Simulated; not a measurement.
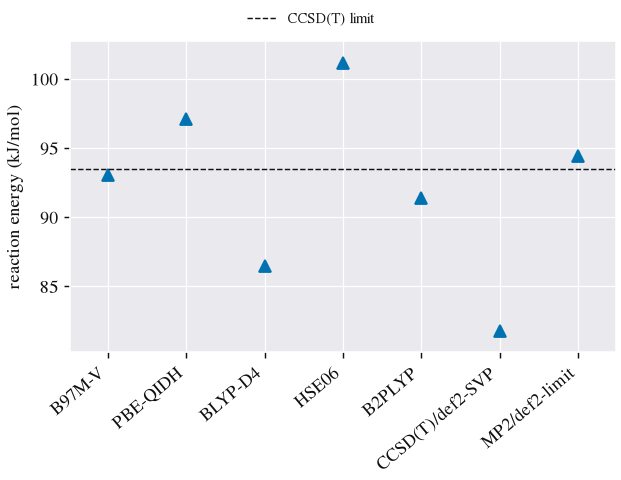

Electronic reaction energy of CdBrCl ([Cl][Cd][Br]) + SiH₄O (O[SiH3]) → CdSiH₃OBr ([SiH3][O][Cd][Br]) + HCl (Cl) (SMILES in brackets) at several levels (functionals in def2-TZVPP unless a basis is named), isolated molecules at PBE0-D4 triple-zeta geometries, minima by their frequencies, no zero-point or thermal terms. The line is frozen-core CCSD(T) at the basis limit (MP2 extrapolated from triple and quadruple zeta, plus CCSD(T) less MP2 in a smaller set). PBE-QIDH and B2PLYP hold a correlation term that converges slowly with the basis, so part of the distance to the limit is basis error. No dispersion term is added to PBE-QIDH, HSE06 and B2PLYP. The distance of CCSD(T)/def2-SVP to the limit includes basis error. Core potentials past Kr. The limit lies 8.7 kJ/mol from CCSD(T)/def2-TZVPP, so the line itself is uncertain by a part of that.

**What do zero-point energy and temperature add?**

Zero-point change −10.2 kJ/mol; at 298.15 K and 1 bar the CCSD(T) limit plus thermal terms gives an enthalpy of reaction of 85.4 and a free energy of 84.2 kJ/mol (harmonic PBE0-D4 modes, ideal gas).

**Give the values.**

```csv
level,kJ/mol,less CCSD(T) limit
B97M-V,93.0,−0.4
PBE-QIDH,97.1,3.6
BLYP-D4,86.4,−7.1
HSE06,101.1,7.7
B2PLYP,91.4,−2.1
CCSD(T)/def2-SVP,81.8,−11.7
MP2/def2-limit,94.4,0.9
CCSD(T) limit,93.5,0.0
```

Caveats: no scalar relativity up to krypton; outer-core shells are correlated without core-valence functions, which makes the correlated values less sure; one conformer of each flexible molecule.
